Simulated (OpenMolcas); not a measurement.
# OH (SMILES [OH]) at 3 levels

Wanted: a comparison of 3 runs (UPBE/6-31G, ROMP2/6-31G, ROCCSD(T)/6-31G) of OH. 

The calculation is run with OpenMolcas 26.06.

### 1 Starting point

OH has 2 atoms, charge 0, and is taken as a doublet. SMILES: `[OH]`. The O1–H2 distance was set to 1.216 Å, away from the relaxed value.

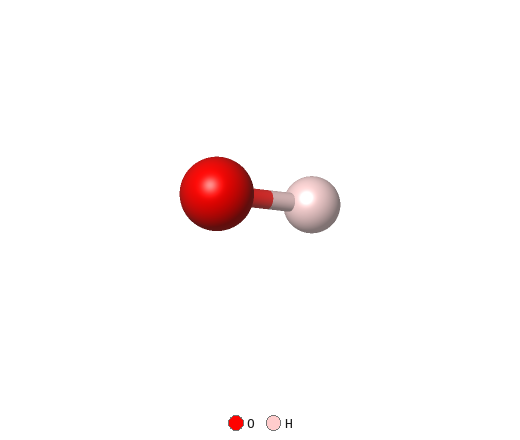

The structure, seen from a chosen angle (oxygen red, hydrogen pink).

### 2 The energy at UPBE/6-31G (run 1)

mol.input reads:

```
>>> EXPORT MOLCAS_PRINT=2

&GATEWAY
 BasLib = $CurrDir
 Coord
 2
 angstrom
 O        0.623787      -0.199714       0.321808
 H       -0.415880       0.133150      -0.214550
 Basis = 6-31G
 Group = NoSym

&SEWARD
 GridInput
 Grid=UltraFine
 End of Grid

&SCF
 UHF
 Spin = 2
 KSDFT = PBE
 Thresholds = 1e-10 1e-07 1e-07 1e-05
 PrOrbitals = 1 1
```

The basis set 6-31G is read from a file made from the Basis Set Exchange's data (not shown).

The run is started by

```
$ export MOLCAS_MEM=1860
$ pymolcas mol.input > mol.log
```

Standard output:

```text
--- Start Module: gateway ---
[...]
--- Stop Module: gateway /rc=_RC_ALL_IS_WELL_ ---
--- Start Module: seward ---
[...]
      Basis functions           11
--- Stop Module: seward /rc=_RC_ALL_IS_WELL_ ---
--- Start Module: scf ---
[...]
       Convergence after  12 Iterations
[...]
::    Total KS-DFT energy                             -75.6020065105
[...]
      Total spin, S                                     0.5015986030
[...]
      Total electronic charge=    9.000000
      Total            charge=   -0.000000
[...]
      Dipole Moment (debye):
      Origin of the operator (angstrom)=    0.5622   -0.1800    0.2900
                   X= -1.5698E+00               Y=  5.0259E-01               Z= -8.0985E-01           Total=  1.8365E+00
      Quadrupole Moment (debye*angstrom):
[...]
--- Stop Module: scf /rc=_RC_ALL_IS_WELL_ ---
[...]
```

Wall time 2.6 s (1 thread of Arm Neoverse V2, shared host); peak memory 0.37 GiB.

### 3 The energy at ROMP2/6-31G (run 2)

mol.input reads:

```
&GATEWAY
BasLib = $CurrDir
Coord
2
angstrom
O        0.623787      -0.199714       0.321808
H       -0.415880       0.133150      -0.214550
Basis = 6-31G
Group = NoSym
&SEWARD
&SCF
UHF
Spin = 2
Thresholds = 1e-10 1e-07 1e-07 1e-05
PrOrbitals = 1 1
&RASSCF
FileOrb = $Project.UnaOrb
Spin = 2
Nactel = 1 0 0
Inactive = 4
Ras2 = 1
OutOrbitals = Canonical
OrbListing = Nothing
&CASPT2
IPEA = 0.0
Frozen = 1
```

The basis set 6-31G is read from a file made from the Basis Set Exchange's data (not shown).

The run is started by

```
$ export MOLCAS_MEM=1860
$ pymolcas mol.input > mol.log
```

Standard output:

```text
--- Start Module: gateway ---
[...]
--- Stop Module: gateway /rc=_RC_ALL_IS_WELL_ ---
[...]
      Basis functions           11
[...]
       Convergence after  14 Iterations
[...]
::    Total SCF energy                                -75.3294896715
[...]
      Total spin, S                                     0.5223082520
[...]
--- Start Module: rasscf ---
[...]
      Number of active orbitals                  1
[...]
      Spin quantum number                      0.5
[...]
      Active orbitals                            1
[...]
      Number of CSFs                             1
[...]
      Number of root(s) required                 1
[...]
      Convergence after  7 iterations
[...]
      printout of CI-coefficients larger than  0.05 for root  1
      energy=     -75.326674
      conf/sym  1     Coeff  Weight
             1  u   1.00000 1.00000
      Natural orbitals and occupation numbers for root  1
      sym 1:   1.000000
      ************************************************************************************************************************
      *                                                    Final results                                                     *
[...]
::    RASSCF root number  1 Total energy:    -75.32667368
[...]
      Total electronic charge=    9.000000
      Total            charge=   -0.000000
[...]
      Dipole Moment (debye):
      Origin of the operator (angstrom)=    0.5622   -0.1800    0.2900
                   X= -1.8456E+00               Y=  5.9089E-01               Z= -9.5212E-01           Total=  2.1591E+00
      Quadrupole Moment (debye*angstrom):
[...]
--- Stop Module: rasscf /rc=_RC_ALL_IS_WELL_ ---
--- Start Module: caspt2 ---
[...]
 ###    WARNING: User changed nr of frozen orbitals.                         ###
 ###############################################################################
[...]
      E2 (Variational):          -0.1024807316
      Total energy:             -75.4291544152
[...]
      Reference weight:           0.96485
[...]
::    CASPT2 Root  1     Total energy:    -75.42915442
[...]
--- Stop Module: caspt2 /rc=_RC_ALL_IS_WELL_ ---
[...]
```

It took 2.1 s on 1 thread of Arm Neoverse V2, shared host; peak memory 0.37 GiB.

### 4 A single-point energy at ROCCSD(T)/6-31G (run 3)

mol.input reads:

```
* HO CCSD(T)
&GATEWAY
BASLIB=$CurrDir
COORD
2
angstrom
O        0.623787      -0.199714       0.321808
H       -0.415880       0.133150      -0.214550
BASIS=6-31G
GROUP=NoSym
&SEWARD
&SCF
UHF
SPIN=2
THRESHOLDS=1e-10 1e-07 1e-07 1e-05
PRORBITALS=1 1
&RASSCF
FILEORB=$Project.UnaOrb
SPIN=2
NACTEL=1 0 0
INACTIVE=4
RAS2=1
OUTORBITALS=Canonical
ORBLISTING=Nothing
&MOTRA
JOBIPH
FROZEN=1
&CCSDT
CCT
TRIPLES=3
ITERATIONS=80
ACCURACY=1e-08
EXTRAPOLATION=5 4
```

The basis set 6-31G is read from a file made from the Basis Set Exchange's data (not shown).

The run is started by

```
$ export MOLCAS_MEM=1860
$ pymolcas mol.input > mol.log
```

Standard output:

```text
--- Start Module: gateway ---
[...]
--- Stop Module: gateway /rc=_RC_ALL_IS_WELL_ ---
[...]
      Basis functions           11
[...]
       Convergence after  14 Iterations
[...]
::    Total SCF energy                                -75.3294896715
[...]
      Total spin, S                                     0.5223082520
[...]
      Number of active orbitals                  1
[...]
      Spin quantum number                      0.5
[...]
      Active orbitals                            1
[...]
      Number of CSFs                             1
[...]
      Number of root(s) required                 1
[...]
      Convergence after  7 iterations
[...]
      printout of CI-coefficients larger than  0.05 for root  1
      energy=     -75.326674
      conf/sym  1     Coeff  Weight
             1  u   1.00000 1.00000
      Natural orbitals and occupation numbers for root  1
      sym 1:   1.000000
      ************************************************************************************************************************
      *                                                    Final results                                                     *
[...]
::    RASSCF root number  1 Total energy:    -75.32667368
[...]
      Total electronic charge=    9.000000
      Total            charge=   -0.000000
[...]
      Dipole Moment (debye):
      Origin of the operator (angstrom)=    0.5622   -0.1800    0.2900
                   X= -1.8456E+00               Y=  5.9089E-01               Z= -9.5212E-01           Total=  2.1591E+00
      Quadrupole Moment (debye*angstrom):
[...]
--- Start Module: motra ---
[...]
      *** WARNING: Default frozen orbitals is overwritten by user input.
      *** Default values:   1
[...]
--- Stop Module: motra /rc=_RC_ALL_IS_WELL_ ---
--- Start Module: ccsdt ---
[...]
      Convergence after                    17  Iterations
      Total energy (diff) :     -75.43957853       0.00000000
[...]
 METHOD                       : CCSD+T(CCSD)+<T3(1)WT1>+<T3(1)UT2> = CCSD(T)
[...]
       CCSD     =       -75.4395785284002
[...]
--- Stop Module: ccsdt /rc=_RC_ALL_IS_WELL_ ---
[...]
```

It took 2.4 s on 1 thread of Arm Neoverse V2, shared host; peak memory 0.37 GiB.

### 5 Overview of the runs

| run | level | integration grid | frozen core orbitals | cc max iter | energy (Eh) | wall time |
| --- | --- | --- | --- | --- | --- | --- |
| 1 | UPBE/6-31G | UltraFine | – | – | -75.602007 | 2.6 s |
| 2 | ROMP2/6-31G | – | 1 | – | -75.429154 | 2.1 s |
| 3 | ROCCSD(T)/6-31G | – | 1 | 80 | -75.440576 | 2.4 s |

### 6 Outcome

| quantity | value |
| --- | --- |
| run 3: total energy | -75.44058 Eh |
| run 3: (T) correction | -1.00 mEh |

All runs together took 7.1 s, the longest 2.6 s.
